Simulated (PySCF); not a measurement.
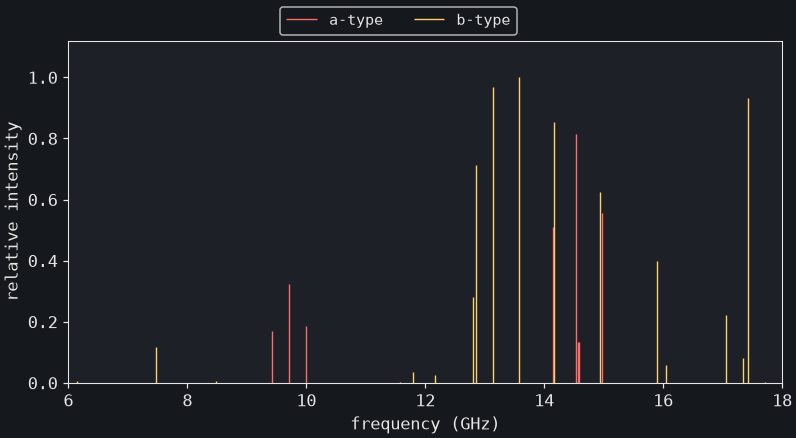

C₄H₈O (butanal), SMILES CCCC=O. Simulated rotational absorption lines between 6 and 18 GHz at 2 K: rigid rotor with the equilibrium constants and dipole of one optimised conformer (PBE0-D3(BJ)/def2-SVP, PySCF), commonest isotopes; no centrifugal distortion, hyperfine structure, internal rotation or nuclear-spin weights; lines within 1 MHz of each other are summed. Lines of different type are drawn apart.

What are the rotational constants, and what kind of rotor is it?

Rotational constants A, B, C = 15.14, 2.566, 2.287 GHz; Ray's κ = −0.96, a near-prolate asymmetric top.

Assign the strongest lines, as J(Ka,Kc).

| GHz | upper | lower | type | relative intensity |
| --- | --- | --- | --- | --- |
| 13.57 | 3(1,2) | 3(0,3) | b | 1.00 |
| 13.13 | 2(1,1) | 2(0,2) | b | 0.97 |
| 17.43 | 1(1,1) | 0(0,0) | b | 0.93 |
| 14.16 | 4(1,3) | 4(0,4) | b | 0.85 |

Note: coarse grid, loose stop and no frequency check, small forces are noise and the end may be a saddle.

Cost: the PBE0-D3(BJ)/def2-SVP geometry optimisation behind this (13 atoms in its input) took 59 s of wall time on one thread of AMD EPYC 7R43, with a peak memory of 0.44 GiB. The host was shared with other jobs.
